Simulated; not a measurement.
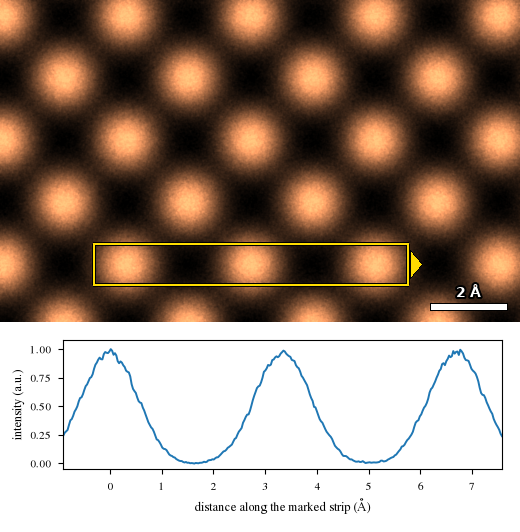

HAADF-like image of RaSi₂ (I4_1/amd, No. 141) along [001]. Simulated incoherent Z contrast: every atom adds Z^1.7 spread by a probe of 1.30 Å full width; channelling and multiple scattering are left out. Shot noise was added. Model: the end point of a relaxation at fixed volume with the program, DFT PBEsol, scalar-relativistic, plane waves, PAW; the starting structure was generated, so it need not be a known form of this composition.

```xyz
12
Lattice="4.7395 0.0000 0.0000 0.0000 4.7395 0.0000 0.0000 0.0000 14.1832" Properties=species:S:1:pos:R:3 pbc="T T T"
Ra    0.0000    0.0000    0.0000
Ra    0.0000    2.3698    3.5458
Si    0.0000    0.0000    5.9203
Si    2.3698    0.0000    2.3745
Si    2.3698    0.0000    4.7171
Si    2.3698    2.3698    1.1713
Ra    2.3698    2.3698    7.0916
Ra    2.3698    0.0000   10.6374
Si    2.3698    2.3698   13.0119
Si    0.0000    2.3698    9.4661
Si    0.0000    2.3698   11.8087
Si    0.0000    0.0000    8.2629
```

The curve is the intensity along the marked strip, in the direction of its arrowhead, with zero distance at the first column. Brightness is counted from the darkest point of the image.

Question: Assign the peaks of the line profile.

Answer:
```
position (Å)  atoms per repeat along the beam  height (% of the highest)
         0.0                      1 Ra + 2 Si                        100
         3.4                      1 Ra + 2 Si                        100
         6.7                      1 Ra + 2 Si                        100
```

Run time: a run of the PBEsol fixed-volume relaxation behind this (6 atoms in its input) took 27 s (wall time) on 4 threads of Arm Neoverse V1, with a peak memory of 1.1 GiB. The command was `dft run input.yaml --threads 4 --pin off --max-ram 8192MiB --backend cpu --events-out ev --progress --plain --runs-dir out`. The host was shared, so the time is rough. The program was a development build.
